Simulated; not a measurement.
# One shape, several levels: doublet InH2Cl+

We compute a comparison of 6 runs (U-r2SCAN/STO-3G, U-revPBE/STO-3G, UB3LYP/STO-3G, UHSE06/STO-3G, RPA@PBE/STO-3G, UCCSDT(Q)/STO-3G) of doublet InH2Cl+. 

Program for the calculation: unnamed code.

56 further runs of the same task are left out: 2 that didn't finish, 54 set aside as unsound or not needed.

**1. The structure to begin with**

InH2Cl+: 4 atoms, total charge +1, spin state doublet. As SMILES of the parent species, `[H][In]([H])[Cl]`. Geometry: a GFN2-xTB relaxation, a rough one for these elements and not checked as a minimum. That shape belongs to the parent species and isn't relaxed for this state.

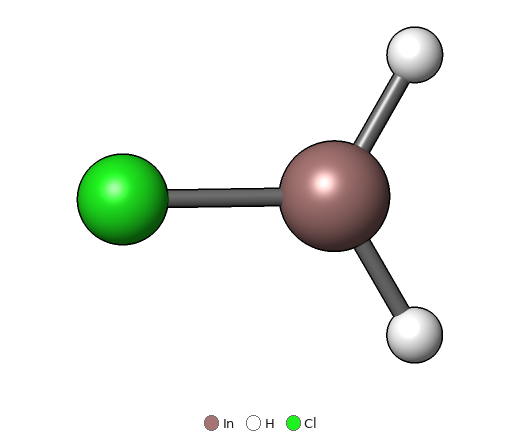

The structure, seen from a chosen angle (indium brown, hydrogen white, chlorine green).

**2. A single-point energy at U-r2SCAN/STO-3G (run 1)**

in.yaml

```yaml
crystal:
  periodic: [false, false, false]
  atoms:
    - {symbol: In, position_ang: [0.070210, 0.117850, -0.000370]}
    - {symbol: H, position_ang: [1.783010, 0.101380, 0.011370]}
    - {symbol: H, position_ang: [-0.755080, 1.618480, -0.019870]}
    - {symbol: Cl, position_ang: [-1.098140, -1.837720, 0.008870]}
basis:
  gaussian:
    orbitals: STO-3G
total_charge: 1
magnetization:
  spin_polarized: true
  initial_magnetization: 1
hamiltonian:
  xc: r2scan
accuracy: high
```

Run with:

```bash
$ dft run in.yaml --threads 1 --pin off --max-ram 2610MiB --events-out events.jsonl --progress --plain --runs-dir runs
```

What it wrote:

```text
Warning: RAYON_NUM_THREADS=1 ignored (pool sized by the plan → 1); use --threads N
Functional definition: r2SCAN
  name "r2SCAN"
  parameter k0 = 0.174
  parameter k1 = 0.065
  parameter a1 = 4.9479
  exchange = r2scan_x(k0 = k0, k1 = k1, a1 = a1)
  correlation = r2scan_c
692 factors; integrals over basis functions are off by at most 4.2e-9 eV
mean field evaluation 1: about -167098.3014 eV, gradient 3.3e1 eV
mean field evaluation 2: about -167054.4555 eV, gradient 7.0e1 eV
mean field evaluation 4: about -167107.1730 eV, gradient 1.4e1 eV
mean field evaluation 8: about -167110.3865 eV, gradient 5.0e-2 eV
mean field evaluation 16: about -167110.3730 eV, gradient 6.4e-6 eV
mean field -167110.37298562 eV, -6141.1929357426 hartree, gradient 9.7e-8 eV, S^2 0.755766; 0 other end points of the search recorded, 0 dependent functions left out
reference -167110.37298642 eV, -6141.1929357717 hartree; 34, 33 occupied and 4, 5 virtual orbitals, 692 factors
Total energy: -167110.37298642 eV, -6141.1929357717 hartree
```

Wall time 9 s (1 thread of Arm Neoverse V1, shared host); peak memory 0.26 GiB.

**3. A single-point energy at U-revPBE/STO-3G (run 2)**

in.yaml

```yaml
crystal:
  periodic: [false, false, false]
  atoms:
    - symbol: In
      position_ang: [0.070210, 0.117850, -0.000370]
    - symbol: H
      position_ang: [1.783010, 0.101380, 0.011370]
    - symbol: H
      position_ang: [-0.755080, 1.618480, -0.019870]
    - symbol: Cl
      position_ang: [-1.098140, -1.837720, 0.008870]
basis:
  gaussian:
    orbitals: STO-3G
total_charge: 1
magnetization:
  spin_polarized: true
  initial_magnetization: 1
hamiltonian:
  xc: {name: revPBE}
accuracy: high
```

Run with:

```bash
$ dft run in.yaml --threads 1 --pin off --max-ram 2610MiB --events-out events.jsonl --progress --plain --runs-dir runs
```

What it wrote:

```text
Warning: RAYON_NUM_THREADS=1 ignored (pool sized by the plan → 1); use --threads N
Functional definition: revPBE
  name "revPBE"
  parameter kappa = 1.245
  parameter beta = 0.06672455060314922
  exchange = pbe_x(kappa = kappa, mu = beta*pi^2/3)
  correlation = pbe_c(beta = beta)
692 factors; integrals over basis functions are off by at most 4.2e-9 eV
mean field evaluation 1: about -167079.0389 eV, gradient 3.9e1 eV
mean field evaluation 2: about -167023.9412 eV, gradient 7.2e1 eV
mean field evaluation 4: about -167090.3495 eV, gradient 1.6e1 eV
mean field evaluation 8: about -167094.2438 eV, gradient 1.7e-1 eV
mean field evaluation 16: about -167094.2442 eV, gradient 4.0e-5 eV
mean field -167094.24424750 eV, -6140.6002155489 hartree, gradient 3.7e-8 eV, S^2 0.752103; 0 other end points of the search recorded, 0 dependent functions left out
reference -167094.24424980 eV, -6140.6002156337 hartree; 34, 33 occupied and 4, 5 virtual orbitals, 692 factors
Total energy: -167094.24424980 eV, -6140.6002156337 hartree
```

Run time: 3.6 s. Hardware: 1 thread of Arm Neoverse V1, shared host; peak memory 0.14 GiB.

Runs 3 to 5 aren't shown in full; the table further down has their settings and results.

**4. The energy at UCCSDT(Q)/STO-3G (run 6)**

job.yaml

```yaml
crystal:
  periodic: [false, false, false]
  atoms:
    - {symbol: In, position_ang: [0.070210, 0.117850, -0.000370]}
    - {symbol: H, position_ang: [1.783010, 0.101380, 0.011370]}
    - {symbol: H, position_ang: [-0.755080, 1.618480, -0.019870]}
    - {symbol: Cl, position_ang: [-1.098140, -1.837720, 0.008870]}
basis:
  gaussian:
    orbitals: STO-3G
total_charge: 1
magnetization:
  spin_polarized: true
  initial_magnetization: 1
correlation:
  method: ccsdt_q
  frozen_orbitals: {Cl: 5, H: 0, In: 18}
accuracy: high
scf:
  omitted_lower_state_checks: [cluster_reference, increment]
```

Run with:

```bash
$ dft run job.yaml --threads 1 --pin off --max-ram 2610MiB --events-out events.jsonl --progress --plain --runs-dir runs
```

What it wrote:

```text
Warning: RAYON_NUM_THREADS=1 ignored (pool sized by the plan → 1); use --threads N
[... 14 lines left out ...]
23 core orbitals not correlated: weight in the atoms' cores, before any rotation towards them, 1.000 or more for the frozen orbitals, at most 0.000 for the correlated occupied ones
[... 32 lines left out ...]
WARN: these amplitudes may be one of several solutions (largest doubles amplitude 0.11, level shift 0.43 eV)
Total energy: -167035.70357916 eV, -6138.4488856676 hartree
Checks for a lower state left out: cluster_reference, increment
```

Run time: 5.4 s. Hardware: 1 thread of Arm Neoverse V1, shared host; peak memory 0.17 GiB.

**5. Overview of the runs**

| run | level | frozen core orbitals | energy (Eh) | ⟨S²⟩ | wall time |
| --- | --- | --- | --- | --- | --- |
| 1 | U-r2SCAN/STO-3G | – | -6141.192936 | 0.756 | 9 s |
| 2 | U-revPBE/STO-3G | – | -6140.600216 | 0.752 | 3.6 s |
| 3 | UB3LYP/STO-3G | – | -6141.000845 | 0.756 | 4.2 s |
| 4 | UHSE06/STO-3G | – | -6140.606498 | 0.757 | 4.5 s |
| 5 | RPA@PBE/STO-3G | 23 | -6138.492239 | 0.752 | 5.7 s |
| 6 | UCCSDT(Q)/STO-3G | 23 | -6138.448886 | 0.768 | 5.4 s |

**6. Results**

| quantity | value |
| --- | --- |
| run 6: total energy | -6138.44889 Eh |
| run 6: correlation energy (23 core orbitals frozen) | -64.8 mEh |
| run 6: ⟨S²⟩ of the reference determinant | 0.768 |
| run 6: T1 diagnostic | 0.055 |

Totals of different functionals can't be ranked against each other. In runs 1, 2, 3, 4, 5, 6 the basis is minimal, so the values are rough. In runs 1, 2, 3, 4, 5, 6 relativity is left out where basis or elements ask for it. All runs together took 33 s, the longest 9 s.
